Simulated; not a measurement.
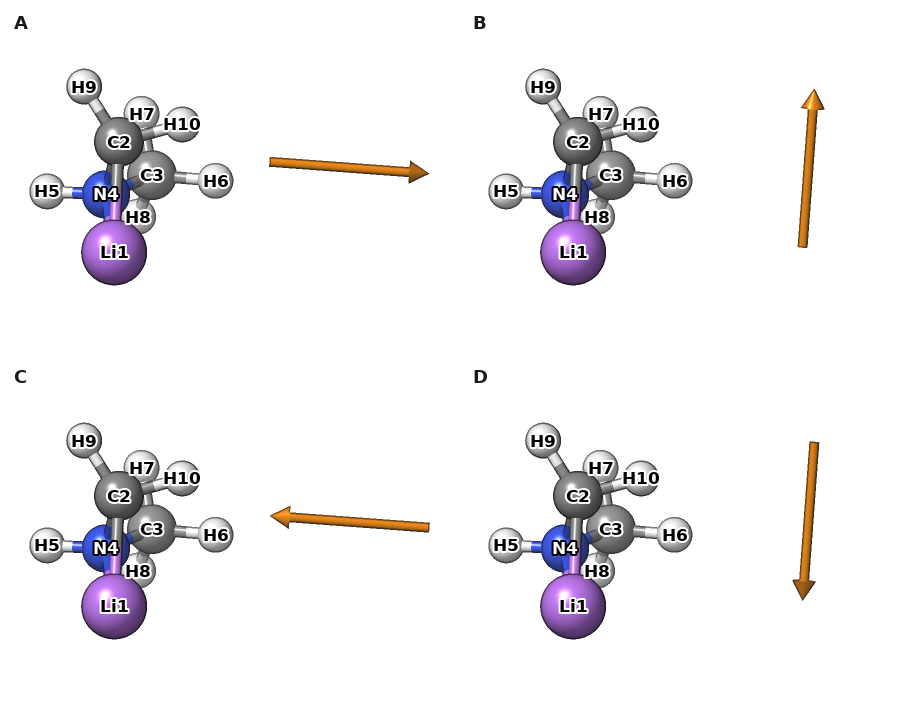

The same molecule four times, each with an arrow. The geometry was computed by an optimisation with PBE0-D4/def2-TZVP. No frequency run is at hand to confirm it as a minimum. Properties computed with RKS PBE0-D4/def2-TZVP.

**Which arrow points along the dipole moment, from the negative to the positive end?**

D. The dipole moment is 3.97 D; it points from the side of H9 to the side of Li1 (the outermost atoms at the two ends).

The PBE0-D4/def2-TZVP run behind this (10 atoms in its input) took 25 s on 2 threads of Arm Neoverse V1. The host was shared, and the program was a development build.
